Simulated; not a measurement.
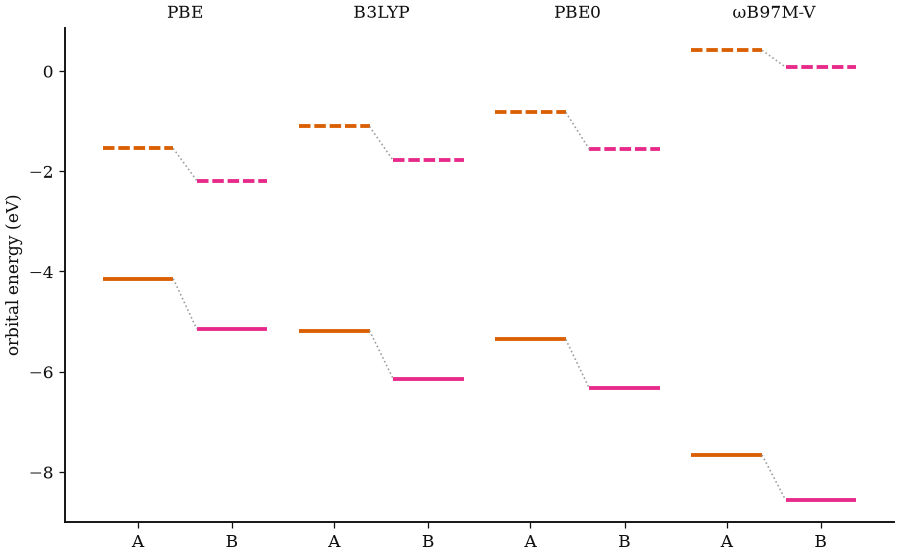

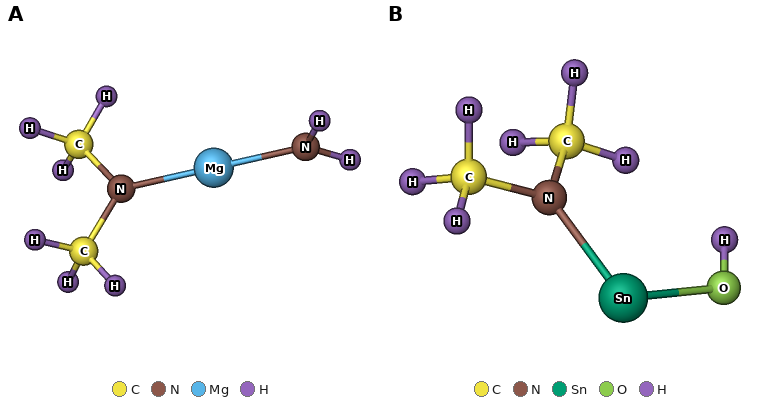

One change: A, C₂H₈MgN₂ (SMILES C[N](C)[Mg][NH2]), becomes B, C₂H₇NOSn (SMILES C[N](C)[Sn][OH]). MgNH₂ (bound through Mg) on N is replaced by SnHO (bound through Sn). HOMO (solid) and LUMO (dashed) computed in def2-TZVPP at PBE0-D4/def2-TZVP geometries, both minima by their frequencies, gas phase. Empty levels above zero depend strongly on the basis.

> What does the change do to HOMO and LUMO?

PBE: the HOMO falls by 1.01 eV, the LUMO falls by 0.64 eV, and the separation goes from 2.60 to 2.96 eV. B3LYP: the HOMO falls by 0.96 eV, the LUMO falls by 0.67 eV, and the separation goes from 4.07 to 4.36 eV. PBE0: the HOMO falls by 0.98 eV, the LUMO falls by 0.74 eV, and the separation goes from 4.53 to 4.77 eV. ωB97M-V: the HOMO falls by 0.90 eV, the LUMO falls by 0.34 eV, and the separation goes from 8.08 to 8.64 eV.

> Do the functionals agree on the effect?

They agree on the direction for both levels; the HOMO shift lies between −1.01 and −0.90 eV and the LUMO shift between −0.74 and −0.34 eV, while the separations themselves differ by up to 5.7 eV between functionals.

Note: core potentials past krypton; spin-orbit coupling is left out, and with Sn it can shift these values; one conformer of each flexible molecule.
